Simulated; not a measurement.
Run report: GeSi, single-point calculation

System: GeSi (slab, 4 atoms in the cell).
Method: DFT PBE+D3(BJ), scalar-relativistic, plane waves, PAW, no spin polarisation.

Figures and captions count atoms from 1; the log counts them from 0 in places.

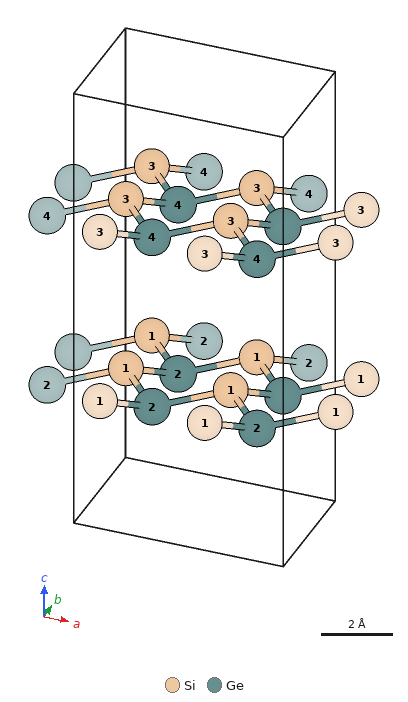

**Figure 1.** The structure (ball-and-stick view of the 2 × 2 repeat of the cell, with the vacuum cut short, seen slightly off an axis; neighbours outside the cell are drawn fainter; atoms are numbered from 1 in the order of the input).

Input:
```yaml
crystal:
  lattice:
    - [3.920560513, 0.0, 0.0]
    - [-1.9602802565, 3.3953050013, 0.0]
    - [0.0, 0.0, 18.6764418172]
  atoms:
    - { symbol: Si, position: [0.3333333333, 0.6666666667, 0.2724405943] }
    - { symbol: Ge, position: [0.6666666667, 0.3333333333, 0.2409452531] }
    - { symbol: Si, position: [0.3333333333, 1.6666666667, 0.5368496802] }
    - { symbol: Ge, position: [0.6666666667, 1.3333333333, 0.505354339] }
basis:
  ecutwfc: 420
kpoints:
  mp_grid: { grid: [9, 9, 1] }
hamiltonian:
  xc: pbe
  dispersion: d3bj
scf:
  occupations: { method: gaussian, width: 0.1 }
output:
  forces: true
  eigenvalues: true
  write_density: true
  write_potential: true
  elf: true
  volumetric_format: npy
efield:
  axis: 3
  dipole_correction: true
  ramp_width: 0.04
```

Hardware: 4 threads of Arm Neoverse N1, 98 GiB of memory available, shared host.

Run as:
```bash
dft run input.yaml --threads 4 --pin off --max-ram 12288MiB --backend cpu --events-out ev --progress --plain --runs-dir out
```

Output:
```
Engine: dft, aarch64-unknown-linux-gnu
Pseudopotentials: kind: paw
Pseudopotential: Si, paw, valence charge 4, recommended cutoff 420 eV (normal), Si.paw
Pseudopotential: Ge, paw, valence charge 14, recommended cutoff 420 eV (normal), Ge.paw
Functional definition: PBE
  parameter kappa = 0.804
  parameter beta = 0.06672455060314922
  exchange = pbe_x(kappa = kappa, mu = beta*pi^2/3)
  correlation = pbe_c(beta = beta)
Crystal: 4 atoms, lattice volume = 248.611 Å³
Basis set: ecut = 420 eV, 4935 PW (Γ), exchange–correlation on 54×54×250 points (8 copies of the dense FFT grid, shifted against one another)
Bands: 22, of which v1, the nominal top of the filled ones, is band 18 counted from 1 (17 counted from 0)
Symmetry: 6 space group operations
Space group: P3m1 (ITA 156), of the structure as read, at distance tolerance 6.3e-5 Å
k-points: 12 of 81 (time reversal used)
Non-local potential: Si, projectors of the file, l = 0: 2, l = 1: 2, l = 2: 2
Non-local potential: Ge, projectors of the file, l = 0: 2, l = 1: 2, l = 2: 3, l = 3: 1
PAW form: soft (Blöchl's): semilocal exchange-correlation on the pseudo side does not see the compensation charge
PAW one-centre angular grid: Si, 110 points (default); XC on 64 Gauss nodes
PAW one-centre angular grid: Ge, 590 points (default); XC on 64 Gauss nodes
Initial density: superposition of atomic densities (neutral atoms: chi_scale 0, normalization atom), corrected by the library's trained network
Initial wavefunctions: pseudopotential atomic-orbital guess
Functional: x = pbe(κ = 0.804, μ = 0.2195149727645171), c = pbe(β = 0.06672455060314922)
SCF iter   1: F=—  HF=-9860.080700 eV  |F-HF|=—  |Δ(HF+E_count)|=         —  Δρ=1.25e-3  dr2=2.29e-2  ethr=1.77e-3  p=-0.033 e·Å  D=-2.40e-2 V/Å  ΔV_dip=0.45 eV  dr2_dipole=1.37e-2  V_vac-E_F(+/−)=4.80/4.35 eV  ⟨swp⟩=6.7  Hψ=1329  notcnv=0
efield: sawtooth ramp at fractional position 0.8689 (placed from the atoms, in the widest stretch of the axis that holds none; the zero of the levels goes with the place), width 0.0400; the density the first Hamiltonian is built on has a dipole p = -0.033 e·Å; the dipole correction subtracts the counter field D = -2.40e-2 V/Å, which shifts the + side's vacuum level by +0.45 eV against the − side's; the planar-averaged density in the ramp window peaks in size at 4.1e-5 e/Å³
preconditioner: auto → Resta (q_TF=auto, 1.977 Å⁻¹)  ε∞=2.8  [insulator: Δε(μ)=0.432 eV  Ē_g=7.104 eV  σ=0.100 eV  W_gap=1.00  n_scr=40 (ndim 8)  ℏωp=9.4 eV  f_vac=0.515  D(μ)=0.01/eV (n_scr^D=0)  ε∞_Penn≈2.8  vacuum switching on, ρ_ref=3.7e-3 e/Å³]
SCF iter   2: F=—  HF=-9860.080684 eV  |F-HF|=—  |Δ(HF+E_count)|=   1.62e-5  Δρ=1.09e-3  dr2=1.96e-2  ethr=6.36e-5  p=0.005 e·Å  D=3.48e-3 V/Å  ΔV_dip=-0.06 eV  dr2_dipole=1.12e-2  V_vac-E_F(+/−)=4.54/4.60 eV  ⟨swp⟩=2.0  Hψ=419  notcnv=0
SCF iter   3: F=—  HF=-9860.078477 eV  |F-HF|=—  |Δ(HF+E_count)|=   2.21e-3  Δρ=5.73e-4  dr2=1.44e-3  ethr=5.44e-5  p=-0.014 e·Å  D=-9.86e-3 V/Å  ΔV_dip=0.18 eV  dr2_dipole=2.62e-4  V_vac-E_F(+/−)=4.66/4.47 eV  ⟨swp⟩=2.0  Hψ=298  notcnv=0
SCF iter   4: F=—  HF=-9860.079575 eV  |F-HF|=—  |Δ(HF+E_count)|=   1.10e-3  Δρ=1.79e-4  dr2=1.89e-4  ethr=4.01e-6  p=-0.008 e·Å  D=-6.09e-3 V/Å  ΔV_dip=0.11 eV  dr2_dipole=5.05e-5  V_vac-E_F(+/−)=4.61/4.49 eV  ⟨swp⟩=2.0  Hψ=360  notcnv=0
SCF iter   5: F=—  HF=-9860.079601 eV  |F-HF|=—  |Δ(HF+E_count)|=   2.56e-5  Δρ=7.73e-5  dr2=3.02e-5  ethr=5.24e-7  p=-0.009 e·Å  D=-6.51e-3 V/Å  ΔV_dip=0.12 eV  dr2_dipole=5.56e-6  V_vac-E_F(+/−)=4.61/4.49 eV  ⟨swp⟩=2.2  Hψ=477  notcnv=0
SCF iter   6: F=—  HF=-9860.079592 eV  |F-HF|=—  |Δ(HF+E_count)|=   8.45e-6  Δρ=2.83e-5  dr2=5.07e-6  ethr=8.40e-8  p=-0.009 e·Å  D=-6.78e-3 V/Å  ΔV_dip=0.13 eV  dr2_dipole=4.05e-7  V_vac-E_F(+/−)=4.61/4.48 eV  ⟨swp⟩=2.1  Hψ=344  notcnv=0
SCF iter   7: F=—  HF=-9860.079595 eV  |F-HF|=—  |Δ(HF+E_count)|=   2.93e-6  Δρ=1.32e-5  dr2=1.21e-6  ethr=1.41e-8  p=-0.009 e·Å  D=-6.70e-3 V/Å  ΔV_dip=0.13 eV  dr2_dipole=2.95e-8  V_vac-E_F(+/−)=4.61/4.48 eV  ⟨swp⟩=3.0  Hψ=489  notcnv=0
SCF iter   8: F=-9860.079596 eV  HF=-9860.079596 eV  |F-HF|=3.52e-8  |Δ(HF+E_count)|=   5.41e-7  Δρ=4.59e-6  dr2=7.11e-8  ethr=2.78e-10  p=-0.009 e·Å  D=-6.68e-3 V/Å  ΔV_dip=0.12 eV  dr2_dipole=1.15e-8  V_vac-E_F(+/−)=4.61/4.48 eV  ⟨swp⟩=9.4  Hψ=2148  notcnv=0
SCF 1 converged in 8 iterations: F = -9860.079596 eV  dr2 = 7.11e-8
  greatest PAW one-centre occupation: 0.998 electrons in one spin orbital (limit 2), on the Ge atom at site 3 (counted from 0), in its partial waves of l = 2
WARN: The output density's exchange-correlation potential varies sharply where the density is thin. Do not read a vacuum level from v_tot or v_xc, or from such a field of the output density. On a cell that repeats whose density bears no net charge and no dipole along the vacuum's axis use v_es (v_loc + v_h of the components); under efield.dipole_correction with no amplitude use v_es + v_field, which holds any external_charges[].barrier, or the levels of the report's work_function block, which leave it out; under a non-zero efield.amplitude the vacuum is tilted and has no level; on a cell that repeats and bears such a dipole with no correction it is tilted too, and efield.dipole_correction with no amplitude gives each side of its ramp a level where efield: is served; in a cell that repeats whose density bears a net charge (total_charge, or a fill off its count) it is curved and has none; of a slab under crystal.periodic whose density bears no net charge use v_es, which has a level on each side, short of where the two are joined; of another it falls or rises all the way out and has none; of a slab beside external_charges read slab_vacuum_level instead, which it has where they leave it neutral. The grid or the basis barely resolves most such structure, and the values can differ between equally converged runs; as a rule a tighter scf.convergence.dr2_threshold does not remove it. Where the density itself ripples (under the LDA too) a higher basis.ecutwfc lessens it. The files hold the spikes' plane waves up to the density's cutoff. Files: v_tot_of_output_density and the like, and their columns of v_z.tsv (output.write_potential); v_xc_of_output_density and the like, and their columns of v_comp_z.tsv (output.write_potential_components). Measured: with its Gaussian average of σ = 0.25 Å subtracted twice, the exchange-correlation potential is over 0.1 eV at 13 of the grid points where the equally averaged density (valence and model cores) is under 1e-3 e/Å³, and 0.191 eV at the most among them, at an averaged density of 4.3e-8 e/Å³. The input density's (outcome.potential() and, of a run that writes arrays, v_tot and v_xc) is over 0.1 eV, so measured, at 22 points of its own thin density, 0.304 eV at the most. See output.write_potential in the manual, Limitations
SCF converged after 8 iterations
Free energy (F): -9860.079596 eV
Harris-Foulkes:  -9860.079596 eV  (|F-HF|=3.52e-8)
Internal energy: -9860.079495 eV  (E = F + TS)
E sigma→0 (E₀):  -9860.079545 eV
Entropy (-TS):   -0.000101 eV (-0.025 meV/atom)
Fermi energy:    -0.437941 eV
Dipole field:    D = -0.006555 V/Å  (p = -0.009006 e·Å, saw-weighted, corrected)
Work function:   Φ+ = 4.6058 eV   Φ− = 4.4834 eV
Levels:          The Fermi level and band energies are counted from a zero that moves with the ramp; work functions are not
--- Per-component energies (eV) ---
  E_band       = -581.477895
  E_kinetic    = 298.162543
  E_local      = -13965.934974  (includes V_loc(G=0)·N_el)
  E_nonlocal   = 888.215766
  E_hartree    = 6522.070992
  E_xc         = -258.290655
  E_vxc        = -218.058525  (∫ρ·V_xc dr)
  E_paw        = -5063.412564  (= ΣΔE_a)
  E_vpaw       = -627.963809  (= ΣTr[D̂ρ^β])
  E_aug_tail   = 0.000653  (compensation charges beyond the density's cutoff)
  E_efield     = 0.000030  (sawtooth field / dipole correction)
  E_vefield    = -0.038497  (∫n·V_field dr)
  E_ewald      = 1719.941860
  E_disp       = -0.833145  (pairwise vdW)
  E_smearing   = -0.000101  (= −TS)
  E_closure    = 0.000000  (closes the sum)
  Σ components = -9860.079596   (vs F -9860.079596, Δ=0.00e0)
--- Forces (eV/Å), atoms counted from 1 ---
  atom   1  Si     0.00000000    -0.00000000     0.08712476
  atom   2  Ge     0.00000000     0.00000000     0.02655543
  atom   3  Si     0.00000000    -0.00000000    -0.02802460
  atom   4  Ge     0.00000000     0.00000000    -0.08563484
  max |Σ_I F_I| component: 2.07e-5 eV/Å
--- Band table (eV; the first three rows and the last of 12) ---
  k-point 0: bands = ["-24.8258", "-24.8146", "-24.7959", "-24.7959", "-24.7837", "-24.7837", "-24.7555", "-24.7555", "-24.7410", "-24.7410", "-11.7577", "-11.7109", "-3.9674", "-3.4795", "-1.2465", "-1.2465", "-1.2150", "-1.2150", "0.8120", "0.8477", "1.6722", "2.7608"]
  k-point 1: bands = ["-24.8251", "-24.8138", "-24.7964", "-24.7959", "-24.7841", "-24.7836", "-24.7557", "-24.7545", "-24.7411", "-24.7399", "-11.6169", "-11.5703", "-3.9247", "-3.5200", "-2.3687", "-2.2953", "-1.5130", "-1.4802", "1.5835", "1.7020", "1.8532", "2.7468"]
  k-point 2: bands = ["-24.8232", "-24.8120", "-24.7976", "-24.7959", "-24.7853", "-24.7837", "-24.7560", "-24.7518", "-24.7414", "-24.7372", "-11.2012", "-11.1550", "-4.6406", "-4.6098", "-3.0683", "-2.6208", "-2.0348", "-2.0001", "1.5003", "1.5508", "1.8992", "2.4903"]
  k-point 11: bands = ["-24.8183", "-24.8071", "-24.7994", "-24.7971", "-24.7871", "-24.7849", "-24.7530", "-24.7493", "-24.7384", "-24.7346", "-8.9588", "-8.9203", "-8.0597", "-8.0126", "-4.6146", "-4.5625", "-0.6459", "-0.6322", "-0.2386", "-0.2369", "3.4173", "4.1726"]
```

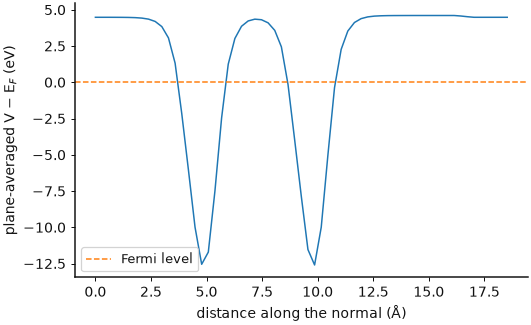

**Figure 2.** Plane average of the electrostatic potential energy of an electron across the cell, from the Fermi level. The vacuum level lies 4.61 eV above the Fermi level on the upper side and 4.48 eV on the lower.

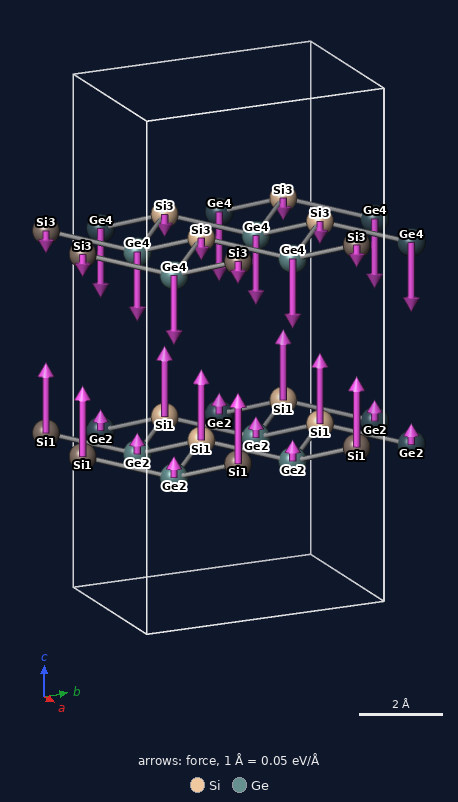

**Figure 3.** Forces on the atoms as pink arrows (ball-and-stick view of the 2 × 2 repeat of the cell, with the vacuum cut short, seen slightly off an axis; neighbours outside the cell are drawn fainter; atoms are numbered from 1 in the order of the input). The largest act on Si1 (0.09 eV/Å); Ge4 (0.09 eV/Å); Si3 (0.03 eV/Å); Ge2 (0.03 eV/Å). The geometry is not a stationary point of this energy.

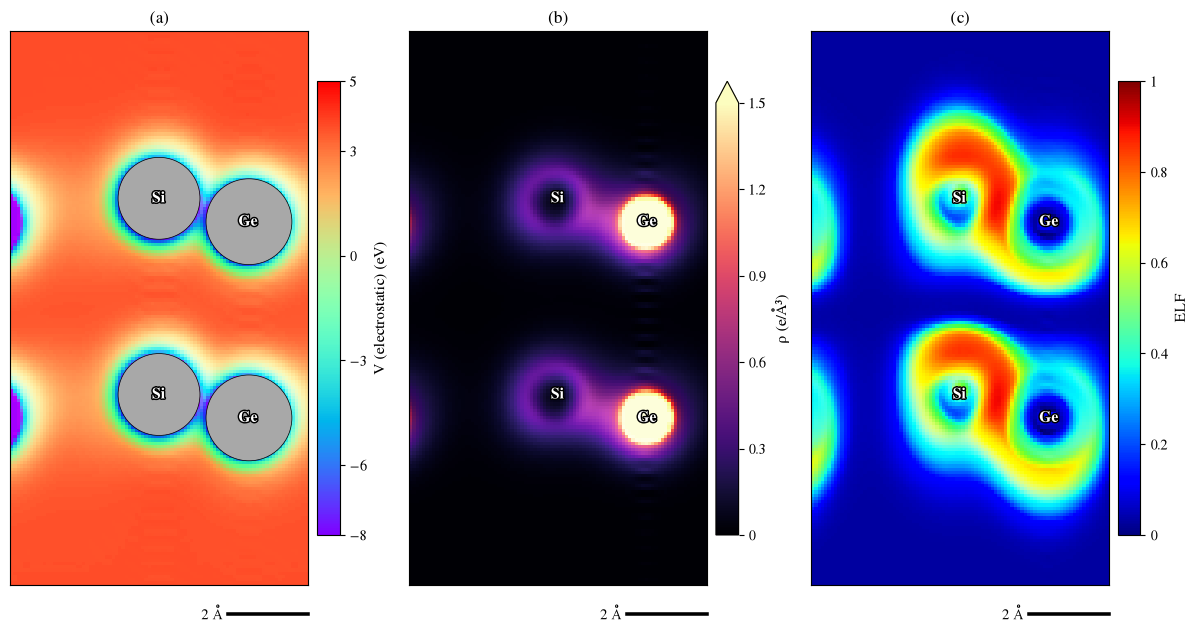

**Figure 4.** (a) electrostatic potential (local pseudopotential plus Hartree) felt by an electron; (b) valence pseudo-density; (c) electron localisation function on the (110) plane of the calculation cell, a cut from vacuum to vacuum. Grey discs, where drawn, cover atomic cores. The density dies away to nearly zero in the vacuum. The fields are those of the smooth PAW valence density.

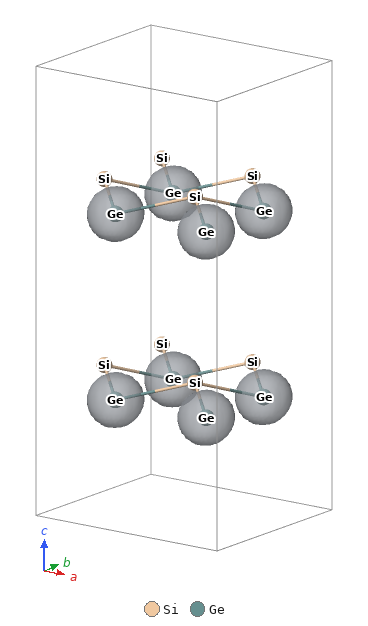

**Figure 5.** Isosurface of the valence charge density (pseudo) at 1 e/Å³ (grey), seen slightly off an axis. Sticks mark near contacts. At this value the density breaks into separate islands; it holds about 55 % of the electrons treated as valence (semicore included). It is pinched off along the Si–Ge (2.34 Å) contacts. On the grid the lowest density along these lines, outside the cores, is 0.54 e/Å³ (Si–Ge, 2.34 Å).

Results in brief:

| quantity | value |
| --- | --- |
| outcome | converged |
| electrons treated | 36 |
| free energy | −9860.0796 eV |
| work function, top face | 4.61 eV |
| work function, bottom face | 4.48 eV |
| Fermi energy | −0.438 eV |
| gap on the k-point mesh | 0.39 eV |
| work function (upper face) | 4.61 eV |
| largest force (length of the vector) | 0.087 eV/Å |
| wall time | 4.1 s (CPU time 14 s) |
| peak memory | 0.49 GiB |

Notes:

The program warns: the exchange-correlation potential is rough where the density is thin.
